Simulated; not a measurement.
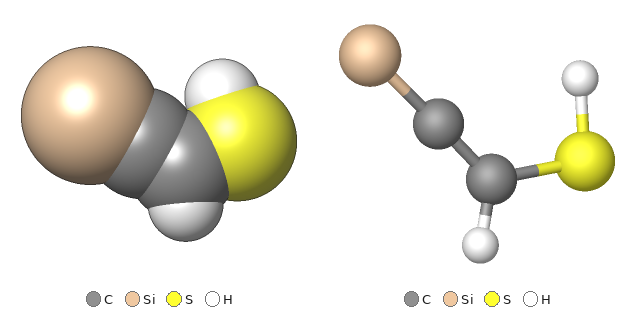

Two views of one molecule.

Computed geometry: PBE0-D4/def2-TZVP optimisation. No frequency run is at hand to confirm it as a minimum.

Describe the molecule.

Formula C₂H₂SSi. This geometry has Cs symmetry. All atoms lie on one plane. Coordination: 1 C linear; 1 S bent; 1 C trigonal planar.

Time and hardware: the PBE0-D4/def2-TZVP run behind this (6 atoms in its input) took 23 s of wall time on 2 threads of Arm Neoverse V1. The host was shared, so the time is rough. The program was a development build.
